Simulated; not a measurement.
# How settings change the result for Janus WSSe, 2 layers (53 atoms), part 2 of 3

Aim: see how far forces, energy and gap of Janus WSSe, 2 layers (53 atoms) move when the settings change, and what each change costs. A setting counts as converged where the r.m.s. difference of forces stays under 1 % of the r.m.s. force.

Kohn-Sham DFT, PBE+D4, PAW (set soft_2, large core), plane waves.

The cell: 18 W, 17 S and 18 Se. Beside vacuum, support functions can miss their usual error bounds without a warning. Spin–orbit coupling is left out.

So far. Step 3 (Small-core PAW): Forces differ from the reference by 7.2 meV/Å r.m.s., 1.3 % of their size. Step 4 (Cutoff 350 eV): Forces differ from the reference by 1.6 meV/Å r.m.s., 0.30 % of their size, within a tolerance of 1 %; the energy by +3.2 meV/atom.

## 5. Support functions high

The cell is solved in localised support functions.

This step: Kohn-Sham DFT, PBE+D4, PAW (set soft_2, large core), localised support functions (high).

The input, input.yaml:

```yaml
crystal:
  lattice:
    - [9.4668, 0.0, 0.0]
    - [-4.7334, 8.19849, 0.0]
    - [0.0, 0.0, 23.65]
  atoms:
    [... the 53 atom lines of step 2 ...]
kpoints:
  mp_grid: { grid: [2, 2, 1] }
hamiltonian:
  xc: pbe
  dispersion: d4
  pseudopotentials: { kind: paw, core: large }
scf:
  occupations: { method: fermi_dirac, width: 0.025 }
  eigensolver: { kind: { support_functions: { accuracy: high } } }
  max_iter: 150
output:
  forces: true
```

Command:

```bash
$ dft run input.yaml --threads 8 --pin off --max-ram 15872MiB --backend cpu --events-out ev --progress --plain --runs-dir out
```

Numbers of over 12 decimals in the logs are rounded to 6 here.

The program printed:

```text
Warning: scf.eigensolver.kind.support_functions: disabling space-group detection — the functions' gradient is summed over unrotated k-points, so no spatial operation reduces the k-mesh or symmetrises the density; time reversal is kept, so that k and −k are solved as one point where they differ and the mesh holds both, and exact exchange and, on two spinor components, a DFT+U term hold to it where the run has them: [...]
settings of this run that can trade accuracy for cost: scf.eigensolver.kind.support_functions [...]
[...]
Crystal: 53 atoms, lattice volume = 1835.558 Å³
Basis set: ecut = 420 eV, 35971 PW (Γ), exchange–correlation on 144×144×360 points (8 copies of the dense FFT grid, shifted against one another)
Bands: 278, of which v1, the nominal top of the filled ones, is band 231 counted from 1 (230 counted from 0)
Symmetry: 1 space group operations
k-points: 4
[...]
SCF iter   1: F=—  HF=-248686.354955 eV  |F-HF|=—  |Δ(HF+E_count)|=         —  Δρ=2.64e-2  dr2=1.25e1  ethr=1.00e-1
[...]
SCF iter  23: F=—  HF=-248722.024492 eV  |F-HF|=—  |Δ(HF+E_count)|=   3.12e-4  Δρ=7.60e-7  dr2=7.96e-9  ethr=1.00e-12  κ⁻¹=1.3e-4(r=7)
SCF iter  24: F=-248722.024609 eV  HF=-248722.024609 eV  |F-HF|=9.02e-10  |Δ(HF+E_count)|=   1.17e-4  Δρ=4.11e-7  dr2=2.65e-9  ethr=1.00e-12
SCF 1 converged in 24 iterations: F = -248722.029145 eV  dr2 = 2.65e-9
[...]
SCF converged after 24 iterations
Stability not checked: this state was not tested for a lower state beside it, because the mixer in use, unlike msr1, does not test its closes by its own steps (another_mixer; see scf.mixing.algorithm and scf.lower_state_search)
Free energy (F): -248722.029145 eV
[...]
Internal energy: -248722.029145 eV  (E = F + TS)
E sigma→0 (E₀):  -248722.029145 eV
Fermi energy:    4.514685 eV
[...]
Σ components = -248722.029145   (vs F -248722.029145, Δ=0.00e0)
--- Forces (eV/Å), atoms counted from 1 ---
  atom   1  W      0.64270840     0.87639045    -0.54019066
  atom   2  S      0.19087776    -0.17719606     0.53241913
  atom   3  Se    -0.06849509     0.06932099    -0.32333616
  atom   4  W     -0.15195753    -0.25068216    -0.06984824
[...]
atom  53  Se     0.04901827     0.11966277    -0.52536272
  max |Σ_I F_I| component: 7.00e-4 eV/Å
--- Band table (eV) ---
[...]
guard bands above this table: 40 of the run's 278 bands (output.publish_guard_bands: true publishes all)
[...]
```

Run time: 2.8 min. Hardware: 8 threads of Intel Xeon Platinum 8488C (Sapphire Rapids), shared host; peak memory 5.9 GiB; 22 min of CPU time.

The program notes that the band table was not solved further than the SCF left it and it switched symmetry off.

Keys that differ from the reference: support_functions.accuracy = "high" and scf.max_iter = 150.

Forces differ from the reference by 0.69 meV/Å r.m.s., 0.13 % of their size, well within a tolerance of 1 %; the energy by -0.91 meV/atom. It took 2.8 min and 24 cycles; the reference's time can't be set against it, since the two runs asked for unlike analyses.

## 6. Functional RPBE+D4

This functional strengthens the gradient correction of exchange, which tends to weaken binding against PBE. Besides, the parameters of the dispersion term change with the functional.

This step: Kohn-Sham DFT, RPBE+D4, PAW (set soft_2, large core), plane waves.

input.yaml, the sections that differ from step 5:

```yaml
hamiltonian:
  xc: rpbe
  dispersion: d4
  pseudopotentials: { kind: paw, core: large }
scf:
  occupations: { method: fermi_dirac, width: 0.025 }
output:
  forces: true
  populations: true
  dos:
    method: { smearing: { sigma: 0.08 } }
    de: 0.1
    projected:
      site_lists:
        S: [S]
        Se: [Se]
        W: [W]
        layer_1: [0, 1, 2, 3, 4, 5, 6, 7, 8, 9, 10, 11, 12, 13, 14, 15, 16, 17, 18, 19, 20, 21, 22, 23, 24, 25, 26]
        layer_2: [27, 28, 29, 30, 31, 32, 33, 34, 35, 36, 37, 38, 39, 40, 41, 42, 43, 44, 45, 46, 47, 48, 49, 50, 51, 52]
  eigenvalues: true
# crystal, kpoints: as in step 5
```

The program printed:

```text
[...]
Crystal: 53 atoms, lattice volume = 1835.558 Å³
Basis set: ecut = 420 eV, 35971 PW (Γ), exchange–correlation on 128×128×320 points (8 copies of the dense FFT grid, shifted against one another)
Bands: 284, of which v1, the nominal top of the filled ones, is band 231 counted from 1 (230 counted from 0)
Symmetry: 1 space group operations
[...]
k-points: 4
[...]
SCF iter   1: F=—  HF=-249145.806971 eV  |F-HF|=—  |Δ(HF+E_count)|=         —  Δρ=3.02e-2  dr2=2.72e1  ethr=3.10e-3  ⟨swp⟩=8.8  Hψ=6115  notcnv=0
[...]
SCF iter  15: F=—  HF=-249139.089092 eV  |F-HF|=—  |Δ(HF+E_count)|=   1.29e-8  Δρ=1.57e-6  dr2=1.02e-7  ethr=1.27e-10  ⟨swp⟩=3.0  Hψ=1513  notcnv=0  defer=185
SCF iter  16: F=-249139.089092 eV  HF=-249139.089092 eV  |F-HF|=2.18e-9  |Δ(HF+E_count)|=   7.25e-9  Δρ=6.90e-7  dr2=1.15e-8  ethr=2.16e-11  ⟨swp⟩=16.8  Hψ=6379  notcnv=0
SCF 1 converged in 16 iterations: F = -249139.089092 eV  dr2 = 1.15e-8
[...]
SCF converged after 16 iterations
Free energy (F): -249139.089092 eV
[...]
Internal energy: -249139.089092 eV  (E = F + TS)
E sigma→0 (E₀):  -249139.089092 eV
Fermi energy:    4.628541 eV
[...]
Σ components = -249139.089092   (vs F -249139.089092, Δ=0.00e0)
--- Forces (eV/Å), atoms counted from 1 ---
  atom   1  W      0.64925537     0.88855042    -0.51776018
  atom   2  S      0.19648534    -0.17839329     0.58178495
  atom   3  Se    -0.07028510     0.06965421    -0.31425206
  atom   4  W     -0.15535466    -0.25754055    -0.03981812
[...]
atom  53  Se     0.03675724     0.12078563    -0.59425511
  max |Σ_I F_I| component: 6.78e-5 eV/Å
--- Band table (eV) ---
[...]
--- Löwdin populations: 53 sites ---
  site symbol       q [e]
     0      W     13.5708
     1      S      6.1131
     2     Se      6.1039
[...]
52     Se      6.0742
  spilling = 0.009359 (of n_electrons = 462.000000)
```

The job ended after 30 s (8 threads; peak memory 9 GiB; 3.8 min of CPU time).

Forces differ from the reference by 27 meV/Å r.m.s., 5.1 % of their size; the gap by +0.014 eV.

## 7. All settings compared

Each row is set against the plane-wave reference (Kohn-Sham DFT, PBE+D4, PAW (set soft_2, large core), plane waves; r.m.s. force component 0.533 eV/Å). Energies are set beside the reference only for runs with its functional, potentials and electron count. Times are for 8 threads of Intel Xeon Platinum 8488C (Sapphire Rapids), shared host. The reference's time includes the DOS and grids, which some other runs skip.

| run | Δ force, r.m.s. (meV/Å) | share of r.m.s. force (%) | Δ energy (meV/atom) | Δ gap (eV) | cycles | time | host memory (GiB) |
| --- | --- | --- | --- | --- | --- | --- | --- |
| reference | - | - | - | - | 15 | 33 s | 8.9 |
| small-core PAW | 7.19 | 1.35 | - | -0.0036 | 12 | 36 s | 11 |
| cutoff 350 eV | 1.61 | 0.303 | 3.16 | 5.0e-4 | 15 | 26 s | 7.0 |
| support functions high | 0.691 | 0.130 | -0.907 | 0 | 24 | 2.8 min | 5.9 |
| functional RPBE+D4 | 27.3 | 5.13 | - | 0.0137 | 16 | 30 s | 9.0 |

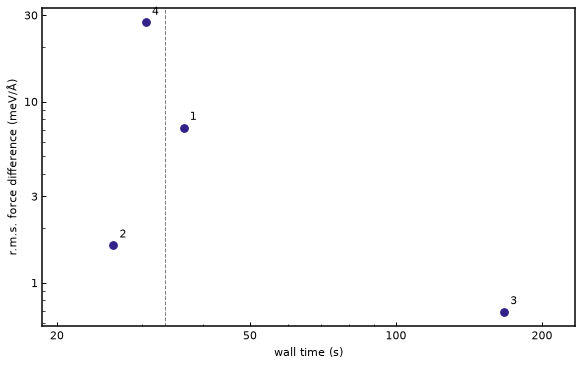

Force difference from the reference against wall time; the dashed line marks the reference's time. Points: 1 small-core PAW; 2 cutoff 350 eV; 3 support functions high; 4 functional RPBE+D4.

## 8. What the reference run shows

The comparisons rest on this run, so its electronic structure is set out here.

Neighbours are counted within 3.30 Å (Se-W), 3.12 Å (W-S).

Length of the force by element and coordination:

```
element  coordination  atoms  mean length of the force (eV/Å)  spread  least  most
      S           all     17                            0.854   0.363  0.259  1.57
     Se           all     18                            0.821   0.251  0.339  1.35
      W           all     18                            0.921   0.330  0.301  1.47
      W             5      3                             1.01   0.359  0.604  1.47
      W             6     15                            0.904   0.321  0.301  1.46
```

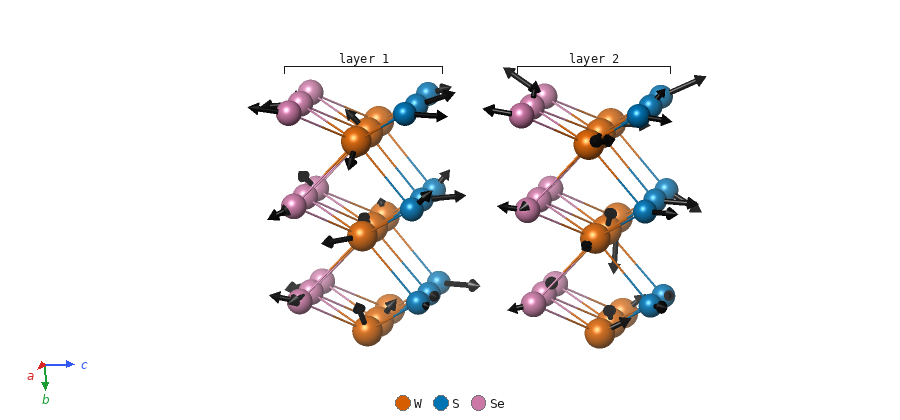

Forces as arrows; the longest in the cell is 1.57 eV/Å.

Löwdin charges by element and coordination (they lack the spilled electrons, 0.081 e an atom on average):

```csv
element,coordination,atoms,mean charge (e),spread,least,most
S,all,17,-0.0979,0.0153,-0.119,-0.0681
Se,all,18,-0.0836,0.013,-0.105,-0.0593
W,all,18,0.415,0.0093,0.390,0.426
W,5,3,0.413,0.0087,0.404,0.425
W,6,15,0.415,0.0093,0.390,0.426
```

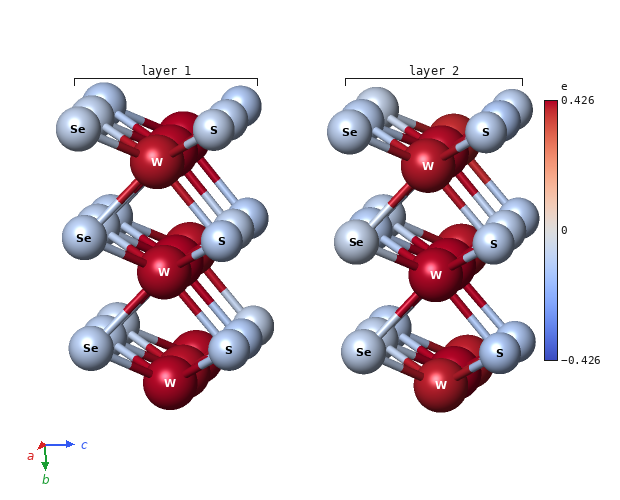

Atoms coloured by Löwdin charge.

By region:

| region | atoms | mean length of the force (eV/Å) |
| --- | --- | --- |
| layer 1 | 27 | 0.849 |
| layer 2 | 26 | 0.882 |

Density of states as counts of states in windows of 1 eV (from the Fermi level), total and the larger projections:

| from (eV) | to (eV) | total | layer 1 | layer 2 | W d | Se p | S p | Se s |
| --- | --- | --- | --- | --- | --- | --- | --- | --- |
| -14 | -13 | 36.5 | 13.6 | 22.8 | 5.4 | 0.5 | 0.5 | 13.6 |
| -13 | -12 | 0.4 | 0.0 | 0.4 | 0.1 | 0.0 | 0.0 | 0.1 |
| -12 | -9 | 0.0 | 0.0 | 0.0 | 0.0 | 0.0 | 0.0 | 0.0 |
| -9 | -8 | 0.4 | 0.4 | 0.0 | 0.1 | 0.1 | 0.1 | 0.0 |
| -8 | -7 | 16.3 | 13.4 | 2.6 | 4.0 | 5.1 | 5.0 | 0.3 |
| -7 | -6 | 33.4 | 14.6 | 18.4 | 9.1 | 11.4 | 9.8 | 0.7 |
| -6 | -5 | 38.2 | 21.3 | 16.5 | 10.0 | 11.6 | 12.2 | 1.3 |
| -5 | -4 | 39.3 | 19.8 | 18.9 | 12.7 | 10.4 | 13.8 | 0.6 |
| -4 | -3 | 41.2 | 20.1 | 20.4 | 11.8 | 13.3 | 13.9 | 0.5 |
| -3 | -2 | 41.3 | 21.6 | 18.9 | 14.4 | 15.7 | 8.9 | 0.6 |
| -2 | -1 | 32.7 | 12.1 | 19.7 | 17.1 | 6.5 | 7.2 | 0.3 |
| -1 | 0 | 5.3 | 0.7 | 4.4 | 3.3 | 0.7 | 0.8 | 0.1 |
| 0 | 1 | 8.5 | 4.1 | 4.1 | 5.3 | 1.6 | 0.9 | 0.1 |
| 1 | 2 | 41.8 | 26.4 | 12.9 | 24.9 | 7.6 | 5.3 | 0.6 |

Between -26 and -14 eV lie 33 more states.

The stored curve holds about 318 of the 462 electrons; the rest, give or take the few that broadening carries across the Fermi level, lie in deeper levels below its range.

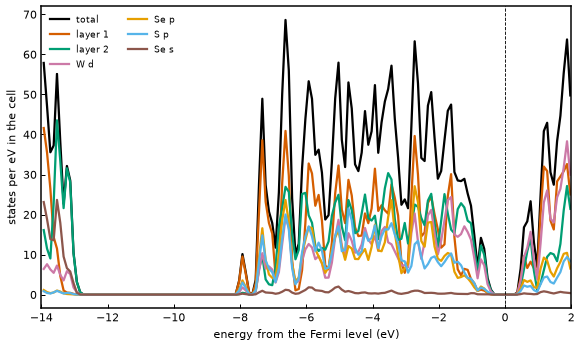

Total and projected density of states, with the broadening of the input.

The levels nearest the highest filled one (over half full), pooled over k-points and spins:

| level less the highest filled one (eV) | occupation |
| --- | --- |
| -0.187 | 2 |
| -0.185 | 2 |
| -0.185 | 2 |
| -0.158 | 2 |
| -0.138 | 2 |
| 0 | 2 |
| 1.07 | 0 |
| 1.08 | 0 |
| 1.09 | 0 |
| 1.10 | 0 |
| 1.11 | 0 |
| 1.13 | 0 |

Planar average of the electrostatic potential energy along the normal, with the Fermi level as zero, after a running mean with a triangular window 4 Å wide at its base:

```csv
height (Å),potential energy (eV)
0.0,4.46
0.9,4.37
1.9,4.26
2.8,4.17
3.7,4.04
4.7,3.16
5.6,-0.70
6.7,-7.79
7.5,-12.10
8.4,-13.43
9.5,-11.08
10.3,-6.47
11.2,-1.70
12.3,-2.76
13.2,-8.03
14.0,-11.89
15.1,-12.56
16.0,-9.53
16.9,-4.48
17.9,1.49
18.8,4.17
19.8,4.82
20.7,4.76
21.6,4.67
22.6,4.56
23.5,4.47
```

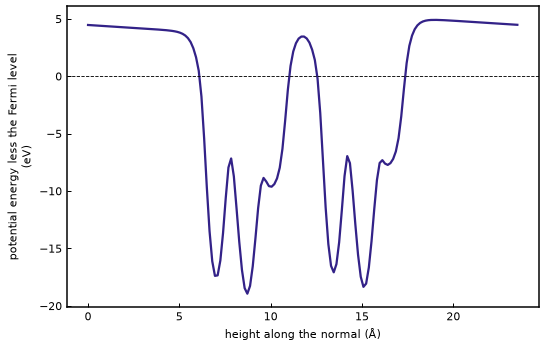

Planar average of the electrostatic potential energy; the dashed line is the Fermi level.

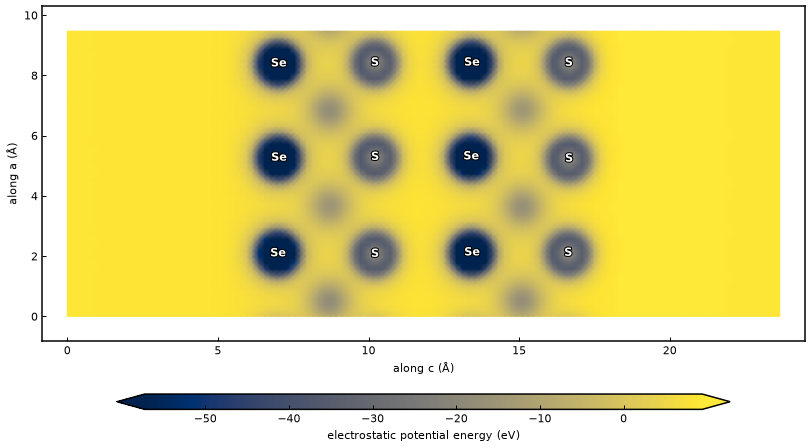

Electrostatic potential energy in the ca plane at fractional y = 0.108, with atoms of S and Se within 0.2 Å of it. With pseudopotentials it is smooth inside the atoms' cores, unlike the true potential.

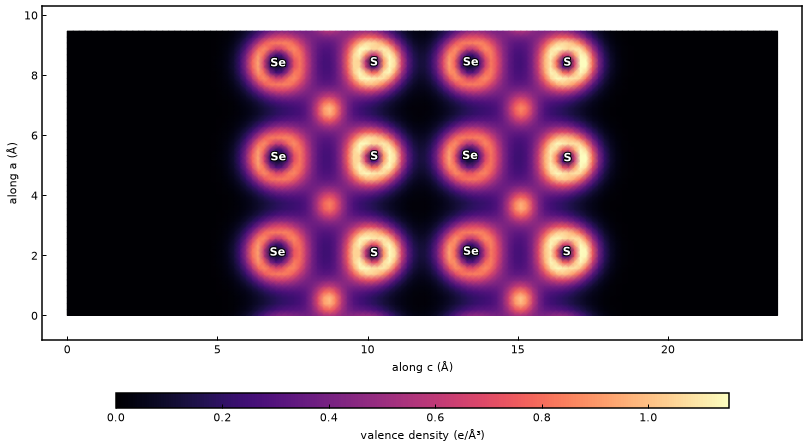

Valence density in the ca plane at fractional y = 0.108, with atoms of S and Se within 0.2 Å of it. It is the smooth field of the valence electrons, not physical close to the nuclei.

Mean Löwdin charges: S -0.10, Se -0.08, W +0.41 e (they miss 0.93 % of the electrons, so they add up to more than the cell's charge). Charges this small depend on the projection, at times even in sign. The largest share in the top eV of filled states is W d (60 % of the projected weight), and in the lowest eV of empty states W d (64 % of the projected weight). The potential slopes across the vacuum by 0.10 eV/Å: the slab bears a dipole, and with periodic images along the normal there is no flat vacuum level to read.

(Continued in part 3 of 3.)

[Logs are printed without paths, hosts, clocks, repeated set-up lines and the standing remarks that a program may print on its own settings, such as how far it seeks lower states.]

[Hosts, paths, dates, database ids (printed as entryN), source tags and the programs' standing remarks are cut or masked in the printed files.]
